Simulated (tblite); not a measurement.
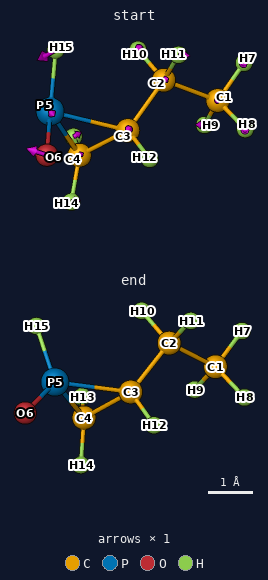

The structure of C₄H₉OP before (top) and after (bottom) a relaxation, at one scale. The purple arrows give the displacements, at their true length.

A ball-and-stick model, seen at a tilt.

Computed with GFN2-xTB geometry optimisation, gas phase in tblite. 

What changed between the two?

Answer. After 82 geometry steps the energy has fallen by 1.084 eV. The atom that moves furthest after the best rigid fit is H15 (0.58 Å). By element the largest moves are H 0.58 Å, O 0.53 Å, P 0.22 Å, C 0.19 Å. Among the contacts that change: C3–P5 1.887 → 1.803 Å, C3–C4 1.503 → 1.564 Å, P5–O6 1.510 → 1.465 Å, C2–C3 1.476 → 1.508 Å. Among the angles between lasting bonds that change: C3–P5–O6 95.5° → 125.3°, C4–P5–O6 102.8° → 124.1°, C4–P5–H15 124.3° → 109.8°. The run took 0.67 s on 1 thread of Arm Neoverse N1 (shared host).
